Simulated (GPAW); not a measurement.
# Deformation density of Mn₃CGe

Mn₃CGe, cubic, space group Pm3̄m (No. 221), with a = 3.801 Å. The map shows the electron density less that of free, spherical, neutral atoms set at the same places, in a plane through a Mn atom and its nearest C neighbour. It comes from a density by PBE in GPAW (a 550 eV cutoff and 6 × 6 × 6 k-points). The cell and the atoms were relaxed with PBE first. The run is spin-polarised and started ferromagnetic. Red marks more electrons than in the free atoms, blue fewer; grey discs hide the 0.65 Å about each nucleus in or near the plane.

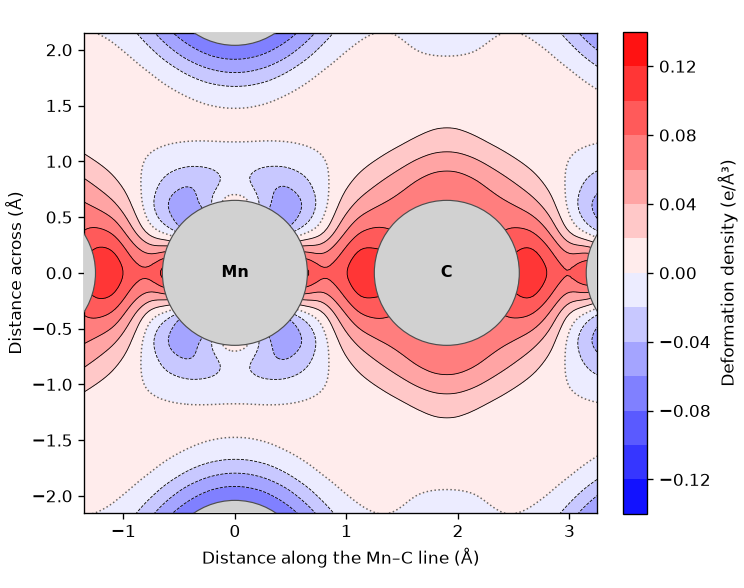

Mn and C are 1.90 Å apart. Halfway between them the deformation density is 0.096 e/Å³. Summed over the region nearest to each atom, the charges are C −0.41 e, Mn +0.06 e and Ge +0.24 e (positive: electrons lost). In the whole cell, more than half an ångström from the nuclei, the deformation density runs from −0.109 to 0.226 e/Å³. The run says nothing on whether this crystal structure is the stable one.

Unless a measurement is named, the values are calculated.

The run (GPAW, SCF and density, PBE, spin-polarised, Mn3GeC, 5 atoms, k-mesh 6×6×6, cutoff 550 eV) took 23 s on 4 MPI ranks of Arm Neoverse V2, shared host.
